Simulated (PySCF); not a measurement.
# B2H6OSSi: core binding energies at several levels of theory

Aim: compute the core binding energies of B2H6OSSi (`BOBS[SiH3]`) at several levels, and see how far they spread and what each costs.

Programs: PySCF 2.14.0, with density-fitted response routines of our own. Each step states its level of theory. These are calculated values for one molecule in the gas phase, unless marked as measured. Atoms are numbered from 0 throughout.

**1. Starting geometry**

11 atoms, charge 0, multiplicity 1; geometry from: GFN2-xTB. The atoms were then displaced at random by about 0.01 Å, so the start is not that level's minimum.

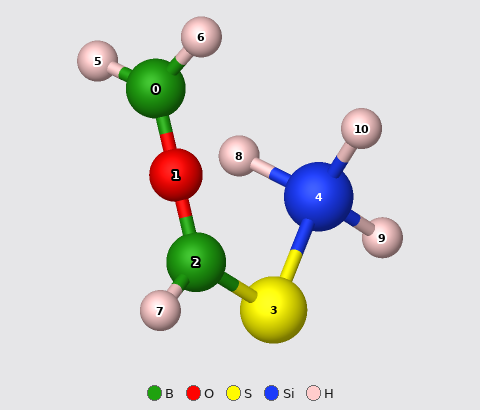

As it starts; boron green, oxygen red, sulfur yellow, silicon blue, hydrogen pink, atoms numbered.

**2. Optimising the geometry at PBE0-D3(BJ)/def2-SVP**

Job settings and geometry (Å):

```
{"job": {"xc": "PBE0", "basis": "def2-SVP", "d3": "d3bj", "grid": 1, "shake": 0.01, "kind": "geom"}, "charge": 0, "multiplicity": 1}
B      1.825390     0.707240     0.243800
O      1.190140    -0.227940    -0.401900
B      0.541700    -1.173470    -1.035920
S     -1.193050    -1.384510    -0.868980
Si    -1.807030     0.182820     0.469730
H      2.223690     0.530690     1.318820
H      1.940560     1.782760    -0.278650
H      1.143680    -1.920900    -1.730900
H     -1.118780     0.014750     1.774520
H     -3.241660    -0.012370     0.596200
H     -1.466530     1.475100    -0.102380
```

Launch:

```
OMP_NUM_THREADS=1 python probes_run.py task.json out
```

This one command runs all jobs of the session in turn.

The program printed:

```text
step   0  E = -815.59847042  max force = 0.029344
step   1  E = -815.60499420  max force = 0.007031
step   2  E = -815.60497343  max force = 0.005104
step   3  E = -815.60515656  max force = 0.002658
step   4  E = -815.60518903  max force = 0.000559
step   5  E = -815.60519154  max force = 0.000377
optimisation converged
```

It took 22 s on 1 thread of Arm Neoverse V2, shared host; peak memory 0.45 GiB.

Step by step:

| step | energy from step 0 (eV) | largest force component (eV/Å) |
| --- | --- | --- |
| 0 | 0.0000 | 1.5089 |
| 1 | -0.1775 | 0.3615 |
| 2 | -0.1770 | 0.2625 |
| 3 | -0.1819 | 0.1367 |
| 4 | -0.1828 | 0.0287 |
| 5 | -0.1829 | 0.0194 |

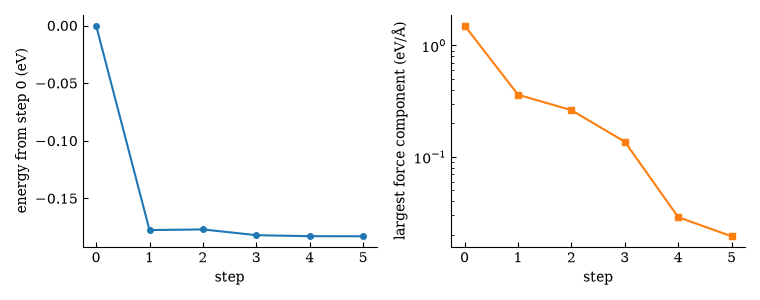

Energy and largest force along the relaxation.

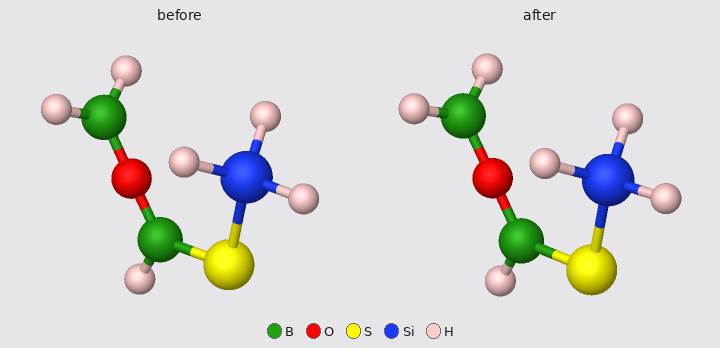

The geometry before (left) and after (right).

Distances of close pairs at the start and the end, largest changes first:

| bond | before (Å) | after (Å) | change (Å) |
| --- | --- | --- | --- |
| B2–S3 | 1.755 | 1.812 | +0.057 |
| B0–H5 | 1.160 | 1.209 | +0.049 |
| Si4–H10 | 1.454 | 1.492 | +0.038 |
| Si4–H9 | 1.453 | 1.489 | +0.036 |
| B0–O1 | 1.302 | 1.337 | +0.035 |
| O1–B2 | 1.310 | 1.338 | +0.028 |
| B2–H7 | 1.185 | 1.206 | +0.021 |
| S3–Si4 | 2.151 | 2.160 | +0.009 |

The next job starts from the end point, and lists it.

| at the end point | value |
| --- | --- |
| point group (found at 0.08 Å tolerance) | Cs |
| rotational constants (GHz, main isotopes) | 4.369, 2.266, 1.540 |
| dipole moment (D) | 0.99 |

**3. Core holes by ΔSCF: SCAN, X2C**

Job settings and geometry (Å):

```
{"job": {"kind": "xps"}, "charge": 0, "multiplicity": 1}
B      1.776020     0.802555     0.307834
O      1.111869    -0.163121    -0.336243
B      0.468868    -1.137989    -0.989719
S     -1.321587    -1.390829    -0.868902
Si    -1.884457     0.185333     0.496729
H      2.197058     0.570191     1.417509
H      1.921610     1.870424    -0.241411
H      1.083136    -1.896260    -1.698583
H     -1.203315     0.018348     1.813368
H     -3.358441     0.062976     0.668472
H     -1.547422     1.525248    -0.066101
```

Method: delta-SCF UKS SCAN, pcX-2 on the ionised atom, pcseg-1 elsewhere, spin-free X2C.

The program printed:

```text
ground state, core basis on atom 0 (B), 139 functions
  cycle   1  E = -817.76348677  |g| = 5.69e-01
  cycle   2  E = -817.55417569  |g| = 1.17e+00
  cycle   3  E = -817.82402653  |g| = 1.43e-01
  cycle   4  E = -817.82822643  |g| = 5.85e-02
  cycle   5  E = -817.82934065  |g| = 1.13e-02
  cycle   6  E = -817.82938226  |g| = 4.14e-03
  cycle   7  E = -817.82938773  |g| = 1.03e-03
  cycle   8  E = -817.82938783  |g| = 5.21e-04
  cycle   9  E = -817.82938838  |g| = 6.98e-05
  E(ground) = -817.88082819 Eh
hole in B 1s of atom 0
  cycle   1  E = -810.17233632  |g| = 1.15e+00
  cycle   2  E = -808.29695583  |g| = 1.90e+00
  cycle   3  E = -810.28954995  |g| = 6.51e-01
  cycle   4  E = -810.53303728  |g| = 3.09e-01
  cycle   5  E = -810.54546424  |g| = 2.71e-01
  cycle   6  E = -810.57811250  |g| = 4.57e-02
  cycle   7  E = -810.57951602  |g| = 1.90e-02
  cycle   8  E = -810.57985562  |g| = 1.27e-02
  cycle   9  E = -810.58002644  |g| = 8.87e-03
  cycle  10  E = -810.58011999  |g| = 4.65e-03
  cycle  11  E = -810.58015751  |g| = 1.90e-03
  cycle  12  E = -810.58016241  |g| = 6.66e-04
  cycle  13  E = -810.58016197  |g| = 2.59e-04
  E(ion) = -810.63137537 Eh   <S^2> = 0.8910   hole on atom = 1.000   binding energy = 197.268 eV
ground state, core basis on atom 1 (O), 139 functions
  cycle   1  E = -817.86530323  |g| = 1.16e-01
  cycle   2  E = -817.86155303  |g| = 1.62e-01
  cycle   3  E = -817.86585286  |g| = 4.65e-02
  cycle   4  E = -817.86623455  |g| = 6.08e-03
  cycle   5  E = -817.86624704  |g| = 5.24e-04
  cycle   6  E = -817.86624879  |g| = 2.21e-04
  E(ground) = -817.91286119 Eh
hole in O 1s of atom 1
  cycle   1  E = -797.20851787  |g| = 2.23e+00
  cycle   2  E = -796.38934062  |g| = 2.33e+00
  cycle   3  E = -797.81539269  |g| = 6.03e-01
  cycle   4  E = -797.80439838  |g| = 5.79e-01
  cycle   5  E = -798.03708761  |g| = 6.48e-02
  cycle   6  E = -798.03939555  |g| = 1.62e-02
  cycle   7  E = -798.03956158  |g| = 7.11e-03
  cycle   8  E = -798.03959838  |g| = 1.83e-03
  cycle   9  E = -798.03960095  |g| = 5.24e-04
  cycle  10  E = -798.03960029  |g| = 1.60e-04
  E(ion) = -798.08713165 Eh   <S^2> = 0.7615   hole on atom = 1.000   binding energy = 539.486 eV
ground state, core basis on atom 2 (B), 139 functions
  cycle   1  E = -817.82819444  |g| = 1.27e-01
  cycle   2  E = -817.82100039  |g| = 2.29e-01
  cycle   3  E = -817.83076129  |g| = 1.89e-02
  cycle   4  E = -817.83078681  |g| = 1.50e-02
  cycle   5  E = -817.83085552  |g| = 1.55e-03
  cycle   6  E = -817.83085436  |g| = 3.16e-04
  E(ground) = -817.88259722 Eh
hole in B 1s of atom 2
  cycle   1  E = -810.15632715  |g| = 1.17e+00
  cycle   2  E = -808.49088527  |g| = 2.00e+00
  cycle   3  E = -810.45471312  |g| = 4.40e-01
  cycle   4  E = -810.50068877  |g| = 3.78e-01
  cycle   5  E = -810.54943179  |g| = 2.24e-01
  cycle   6  E = -810.58015498  |g| = 2.39e-02
  cycle   7  E = -810.58051995  |g| = 1.31e-02
  cycle   8  E = -810.58065111  |g| = 7.79e-03
  cycle   9  E = -810.58070904  |g| = 4.63e-03
  cycle  10  E = -810.58073392  |g| = 1.69e-03
  cycle  11  E = -810.58073761  |g| = 6.54e-04
  cycle  12  E = -810.58073808  |g| = 1.75e-04
  E(ion) = -810.63340080 Eh   <S^2> = 0.8229   hole on atom = 1.000   binding energy = 197.261 eV
ground state, core basis on atom 3 (S), 150 functions
  cycle   1  E = -817.98113531  |g| = 4.04e-01
  cycle   2  E = -817.98109788  |g| = 3.31e-02
  cycle   3  E = -817.98074866  |g| = 4.55e-02
  cycle   4  E = -817.98141965  |g| = 5.34e-03
  cycle   5  E = -817.98141614  |g| = 3.57e-03
  cycle   6  E = -817.98142130  |g| = 3.17e-04
  E(ground) = -818.01756995 Eh
hole in S 1s of atom 3
  cycle   1  E = -725.74397186  |g| = 5.08e+00
  cycle   2  E = -725.90608324  |g| = 2.23e+00
  cycle   3  E = -726.21386787  |g| = 1.16e+00
  cycle   4  E = -726.87739862  |g| = 4.53e-01
  cycle   5  E = -726.93933021  |g| = 2.79e-01
  cycle   6  E = -726.97022615  |g| = 4.49e-02
  cycle   7  E = -726.97069212  |g| = 2.01e-02
  cycle   8  E = -726.97089060  |g| = 7.49e-03
  cycle   9  E = -726.97091897  |g| = 1.91e-03
  cycle  10  E = -726.97092168  |g| = 3.66e-04
  E(ion) = -726.99794633 Eh   <S^2> = 0.7512   hole on atom = 1.000   binding energy = 2476.770 eV
hole in S 2p of atom 3
  cycle   1  E = -811.29665477  |g| = 1.52e+00
  cycle   2  E = -811.08893933  |g| = 1.35e+00
  cycle   3  E = -811.65422171  |g| = 4.24e-01
  cycle   4  E = -811.72727295  |g| = 2.34e-01
  cycle   5  E = -811.74480706  |g| = 8.12e-02
  cycle   6  E = -811.74793685  |g| = 1.36e-02
  cycle   7  E = -811.74802301  |g| = 6.58e-03
  cycle   8  E = -811.74804370  |g| = 1.69e-03
  cycle   9  E = -811.74804512  |g| = 8.28e-04
  cycle  10  E = -811.74804708  |g| = 1.73e-04
  E(ion) = -811.79019763 Eh   <S^2> = 0.7543   hole on atom = 1.001   binding energy = 169.455 eV
  2p3/2 = 168.957 eV   2p1/2 = 170.187 eV
ground state, core basis on atom 4 (Si), 150 functions
  cycle   1  E = -817.92866199  |g| = 2.88e-01
  cycle   2  E = -817.92846206  |g| = 4.79e-02
  cycle   3  E = -817.92772244  |g| = 6.37e-02
  cycle   4  E = -817.92890254  |g| = 1.57e-02
  cycle   5  E = -817.92894752  |g| = 4.88e-03
  cycle   6  E = -817.92895337  |g| = 2.89e-04
  E(ground) = -817.93735501 Eh
hole in Si 1s of atom 4
  cycle   1  E = -748.97215253  |g| = 4.35e+00
  cycle   2  E = -748.78537465  |g| = 2.24e+00
  cycle   3  E = -749.40086736  |g| = 9.30e-01
  cycle   4  E = -749.92696926  |g| = 3.90e-01
  cycle   5  E = -750.02525953  |g| = 1.18e-01
  cycle   6  E = -750.03244510  |g| = 6.23e-02
  cycle   7  E = -750.03412736  |g| = 2.91e-02
  cycle   8  E = -750.03445528  |g| = 6.92e-03
  cycle   9  E = -750.03447865  |g| = 1.56e-03
  cycle  10  E = -750.03448058  |g| = 5.48e-04
  cycle  11  E = -750.03448137  |g| = 4.34e-04
  E(ion) = -750.05208787 Eh   <S^2> = 0.7528   hole on atom = 1.000   binding energy = 1847.252 eV
hole in Si 2p of atom 4
  cycle   1  E = -813.63078964  |g| = 1.23e+00
  cycle   2  E = -813.29662817  |g| = 1.23e+00
  cycle   3  E = -813.85051149  |g| = 3.80e-01
  cycle   4  E = -813.94780381  |g| = 1.27e-01
  cycle   5  E = -813.95769757  |g| = 4.83e-02
  cycle   6  E = -813.95897248  |g| = 2.11e-02
  cycle   7  E = -813.95913528  |g| = 7.07e-03
  cycle   8  E = -813.95915725  |g| = 1.73e-03
  cycle   9  E = -813.95915918  |g| = 4.07e-04
  E(ion) = -813.97991231 Eh   <S^2> = 0.7530   hole on atom = 1.002   binding energy = 107.688 eV
  2p3/2 = 107.446 eV   2p1/2 = 108.070 eV
```

Run time: 32 s. Hardware: 1 thread of Arm Neoverse V2, shared host; peak memory 0.55 GiB.

Binding energies by hole, beside the orbital energy of the ground state; the difference holds orbital relaxation and, for a density functional, its self-interaction error:

| hole | stands for | environment | ΔSCF (eV; 2p as the shell's mean) | −ε (eV) | ⟨S²⟩ |
| --- | --- | --- | --- | --- | --- |
| B1s on B0 | B0 | boron bonded to O, 2 H | 197.27 (doubtful) | 181.4 | 0.891 |
| O1s on O1 | O1 | oxygen bonded to 2 B | 539.49 | 518.1 | 0.761 |
| B1s on B2 | B2 | boron bonded to O, S, H | 197.26 | 181.9 | 0.823 |
| S1s on S3 | S3 | sulfur bonded to B, Si | 2476.77 | 2414.9 | 0.751 |
| S2p on S3 | S3 | sulfur bonded to B, Si | 169.37 | 158.1 | 0.754 |
| Si1s on Si4 | Si4 | silicon bonded to S, 3 H | 1847.25 | 1794.2 | 0.753 |
| Si2p on Si4 | Si4 | silicon bonded to S, 3 H | 107.65 | 97.0 | 0.753 |

Doubtful: the ion did not converge, its hole moved, or its ⟨S²⟩ is well above 0.75.

With the spin-orbit splitting: S3 2p3/2 168.96, 2p1/2 170.19 eV; Si4 2p3/2 107.45, 2p1/2 108.07 eV. The table gives each 2p level as the mean over the whole 2p shell (two parts 2p3/2, one part 2p1/2), which differs a little from the single hole in the log.

**4. Core holes by ΔSCF: B3LYP, X2C**

The job, as its differences from that of step 3:

```diff
@@ -1,2 +1,2 @@
-{"job": {"kind": "xps"}, "charge": 0, "multiplicity": 1}
+{"job": {"kind": "xps", "xc": "B3LYP"}, "charge": 0, "multiplicity": 1}
 B      1.776020     0.802555     0.307834
```

Method: delta-SCF UKS B3LYP, pcX-2 on the ionised atom, pcseg-1 elsewhere, spin-free X2C.

The program printed:

```text
ground state, core basis on atom 0 (B), 139 functions
  cycle   1  E = -817.86234322  |g| = 5.83e-01
  cycle   2  E = -817.71287018  |g| = 1.06e+00
  cycle   3  E = -817.92762974  |g| = 1.01e-01
  cycle   4  E = -817.92989311  |g| = 4.06e-02
  cycle   5  E = -817.93045597  |g| = 5.50e-03
  cycle   6  E = -817.93046649  |g| = 1.94e-03
  cycle   7  E = -817.93046745  |g| = 3.10e-04
  E(ground) = -817.93007200 Eh
hole in B 1s of atom 0
  cycle   1  E = -810.25821675  |g| = 1.15e+00
  cycle   2  E = -808.60802200  |g| = 1.78e+00
  cycle   3  E = -810.41086452  |g| = 6.06e-01
  cycle   4  E = -810.63655799  |g| = 2.41e-01
  cycle   5  E = -810.64772410  |g| = 2.16e-01
  cycle   6  E = -810.66578011  |g| = 3.32e-02
  cycle   7  E = -810.66646624  |g| = 1.39e-02
  cycle   8  E = -810.66663129  |g| = 5.58e-03
  cycle   9  E = -810.66669015  |g| = 2.96e-03
  cycle  10  E = -810.66672466  |g| = 1.84e-03
  cycle  11  E = -810.66673841  |g| = 9.20e-04
  cycle  12  E = -810.66673926  |g| = 2.20e-04
  E(ion) = -810.66636068 Eh   <S^2> = 0.7981   hole on atom = 1.000   binding energy = 197.656 eV
ground state, core basis on atom 1 (O), 139 functions
  cycle   1  E = -817.96231681  |g| = 7.05e-02
  cycle   2  E = -817.96186710  |g| = 6.12e-02
  cycle   3  E = -817.96229989  |g| = 3.68e-02
  cycle   4  E = -817.96253047  |g| = 2.20e-03
  cycle   5  E = -817.96253121  |g| = 2.61e-04
  E(ground) = -817.96231007 Eh
hole in O 1s of atom 1
  cycle   1  E = -797.32013197  |g| = 2.24e+00
  cycle   2  E = -796.82467763  |g| = 2.21e+00
  cycle   3  E = -798.04330976  |g| = 4.32e-01
  cycle   4  E = -798.05280341  |g| = 3.71e-01
  cycle   5  E = -798.14682187  |g| = 3.65e-02
  cycle   6  E = -798.14746399  |g| = 7.44e-03
  cycle   7  E = -798.14749859  |g| = 2.88e-03
  cycle   8  E = -798.14750493  |g| = 4.88e-04
  E(ion) = -798.14726724 Eh   <S^2> = 0.7565   hole on atom = 1.000   binding energy = 539.195 eV
ground state, core basis on atom 2 (B), 139 functions
  cycle   1  E = -817.93050944  |g| = 7.52e-02
  cycle   2  E = -817.92881476  |g| = 1.19e-01
  cycle   3  E = -817.93132701  |g| = 1.06e-02
  cycle   4  E = -817.93134065  |g| = 6.52e-03
  cycle   5  E = -817.93135313  |g| = 5.40e-04
  cycle   6  E = -817.93135446  |g| = 8.60e-05
  E(ground) = -817.93102871 Eh
hole in B 1s of atom 2
  cycle   1  E = -810.24147684  |g| = 1.17e+00
  cycle   2  E = -808.95959622  |g| = 1.84e+00
  cycle   3  E = -810.56490062  |g| = 4.09e-01
  cycle   4  E = -810.61676427  |g| = 3.14e-01
  cycle   5  E = -810.66380804  |g| = 1.17e-01
  cycle   6  E = -810.67026999  |g| = 1.62e-02
  cycle   7  E = -810.67040801  |g| = 8.00e-03
  cycle   8  E = -810.67046499  |g| = 2.30e-03
  cycle   9  E = -810.67047614  |g| = 1.17e-03
  cycle  10  E = -810.67048309  |g| = 5.65e-04
  cycle  11  E = -810.67048468  |g| = 1.66e-04
  E(ion) = -810.67017896 Eh   <S^2> = 0.7748   hole on atom = 1.000   binding energy = 197.578 eV
ground state, core basis on atom 3 (S), 150 functions
  cycle   1  E = -818.06812980  |g| = 2.22e-01
  cycle   2  E = -818.06821529  |g| = 3.69e-02
  cycle   3  E = -818.06817475  |g| = 3.15e-02
  cycle   4  E = -818.06833410  |g| = 1.15e-02
  cycle   5  E = -818.06835682  |g| = 1.91e-03
  cycle   6  E = -818.06835911  |g| = 2.25e-04
  E(ground) = -818.06800889 Eh
hole in S 1s of atom 3
  cycle   1  E = -725.91413841  |g| = 5.14e+00
  cycle   2  E = -726.27328275  |g| = 2.17e+00
  cycle   3  E = -726.76968836  |g| = 8.59e-01
  cycle   4  E = -727.06390906  |g| = 3.82e-01
  cycle   5  E = -727.11583643  |g| = 1.82e-01
  cycle   6  E = -727.12833398  |g| = 1.63e-02
  cycle   7  E = -727.12843811  |g| = 9.64e-03
  cycle   8  E = -727.12848550  |g| = 8.39e-04
  cycle   9  E = -727.12848683  |g| = 3.70e-04
  E(ion) = -727.12813702 Eh   <S^2> = 0.7515   hole on atom = 1.000   binding energy = 2474.600 eV
hole in S 2p of atom 3
  cycle   1  E = -811.41336774  |g| = 1.52e+00
  cycle   2  E = -811.36803008  |g| = 1.23e+00
  cycle   3  E = -811.81643663  |g| = 2.69e-01
  cycle   4  E = -811.83946975  |g| = 1.84e-01
  cycle   5  E = -811.85138738  |g| = 4.13e-02
  cycle   6  E = -811.85224131  |g| = 3.41e-03
  cycle   7  E = -811.85224777  |g| = 9.42e-04
  cycle   8  E = -811.85224849  |g| = 2.56e-04
  E(ion) = -811.85194123 Eh   <S^2> = 0.7526   hole on atom = 1.001   binding energy = 169.148 eV
  2p3/2 = 168.675 eV   2p1/2 = 169.897 eV
ground state, core basis on atom 4 (Si), 150 functions
  cycle   1  E = -818.00004194  |g| = 1.64e-01
  cycle   2  E = -818.00012382  |g| = 3.64e-02
  cycle   3  E = -818.00015793  |g| = 2.26e-02
  cycle   4  E = -818.00025703  |g| = 6.23e-03
  cycle   5  E = -818.00026765  |g| = 1.30e-03
  cycle   6  E = -818.00026860  |g| = 1.71e-04
  E(ground) = -818.00004170 Eh
hole in Si 1s of atom 4
  cycle   1  E = -749.08303582  |g| = 4.39e+00
  cycle   2  E = -749.24015499  |g| = 2.09e+00
  cycle   3  E = -749.81119808  |g| = 7.40e-01
  cycle   4  E = -750.09918534  |g| = 3.09e-01
  cycle   5  E = -750.16287043  |g| = 7.45e-02
  cycle   6  E = -750.16540935  |g| = 4.13e-02
  cycle   7  E = -750.16604359  |g| = 1.21e-02
  cycle   8  E = -750.16611172  |g| = 1.99e-03
  cycle   9  E = -750.16611283  |g| = 2.52e-04
  E(ion) = -750.16586625 Eh   <S^2> = 0.7520   hole on atom = 1.000   binding energy = 1845.862 eV
hole in Si 2p of atom 4
  cycle   1  E = -813.71176869  |g| = 1.22e+00
  cycle   2  E = -813.59521518  |g| = 1.09e+00
  cycle   3  E = -813.99476082  |g| = 2.64e-01
  cycle   4  E = -814.04039013  |g| = 8.42e-02
  cycle   5  E = -814.04479891  |g| = 3.15e-02
  cycle   6  E = -814.04527053  |g| = 1.11e-02
  cycle   7  E = -814.04531496  |g| = 2.03e-03
  cycle   8  E = -814.04531807  |g| = 5.33e-04
  cycle   9  E = -814.04531734  |g| = 1.31e-04
  E(ion) = -814.04510132 Eh   <S^2> = 0.7531   hole on atom = 1.002   binding energy = 107.619 eV
  2p3/2 = 107.374 eV   2p1/2 = 107.994 eV
```

It took 39 s on 1 thread of Arm Neoverse V2, shared host; peak memory 0.56 GiB.

The holes in one table. −ε is the ground-state orbital energy:

| hole | stands for | environment | ΔSCF (eV; 2p as the shell's mean) | −ε (eV) | ⟨S²⟩ |
| --- | --- | --- | --- | --- | --- |
| B1s on B0 | B0 | boron bonded to O, 2 H | 197.66 | 185.1 | 0.798 |
| O1s on O1 | O1 | oxygen bonded to 2 B | 539.19 | 522.3 | 0.756 |
| B1s on B2 | B2 | boron bonded to O, S, H | 197.58 | 185.5 | 0.775 |
| S1s on S3 | S3 | sulfur bonded to B, Si | 2474.60 | 2425.0 | 0.751 |
| S2p on S3 | S3 | sulfur bonded to B, Si | 169.08 | 160.3 | 0.753 |
| Si1s on Si4 | Si4 | silicon bonded to S, 3 H | 1845.86 | 1803.7 | 0.752 |
| Si2p on Si4 | Si4 | silicon bonded to S, 3 H | 107.58 | 99.6 | 0.753 |

With the spin-orbit splitting: S3 2p3/2 168.68, 2p1/2 169.90 eV; Si4 2p3/2 107.37, 2p1/2 107.99 eV. The table gives each 2p level as the mean over the whole 2p shell (two parts 2p3/2, one part 2p1/2), which differs a little from the single hole in the log.

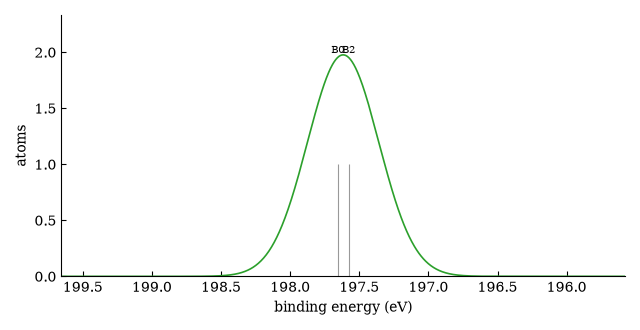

The B1s photoelectron lines, weighted by the number of atoms. Lines are broadened to a width of 0.60 eV (Gaussian).

[end of part 1 of 4]
